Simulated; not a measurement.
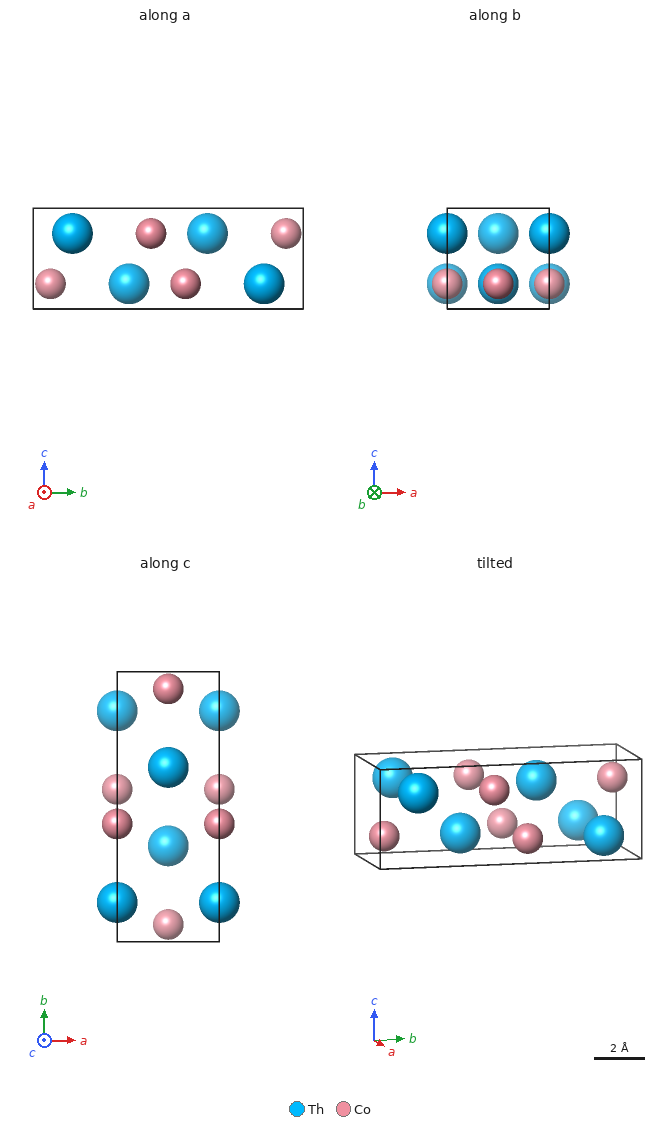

Crystal structure, spheres-only style, seen along the a axis, along the b axis, along the c axis and slightly off an axis. The conventional unit cell is outlined; an atom on or near a face, edge or corner is repeated at each equivalent position.

Lattice parameters: a = 4.125 Å, b = 10.902 Å, c = 4.065 Å, α = 90.00°, β = 90.00°, γ = 90.00°. Put a along x and b in the xy plane.

Q: From the views, write a POSCAR file, with free fractional coordinates to two decimals.

A:
```
Th Co
1.0
     4.125    0.000    0.000
     0.000   10.902    0.000
     0.000    0.000    4.065
Th Co
4 4
Direct
  0.00 0.15 0.75
  0.50 0.35 0.25
  0.50 0.65 0.75
  0.00 0.85 0.25
  0.00 0.44 0.75
  0.50 0.06 0.25
  0.50 0.94 0.75
  0.00 0.56 0.25
```

Provenance: a structure type known for this compound. Earlier steps of the study may have refined or changed the cell and positions. An electronic-structure calculation with the program was run on it.

At this level of theory the cell isn't at rest (stretched, at -12 GPa), so its distances can differ from those at equilibrium, the more so the softer the solid.

A run of the PBEsol single point behind this (4 atoms in its input) needed 32 s of wall time on 4 threads (processor not recorded). The command was `dft run input.yaml --threads 4 --pin off --max-ram 4096MiB --backend cpu --events-out ev --progress --plain --runs-dir out`. The program was a development build.
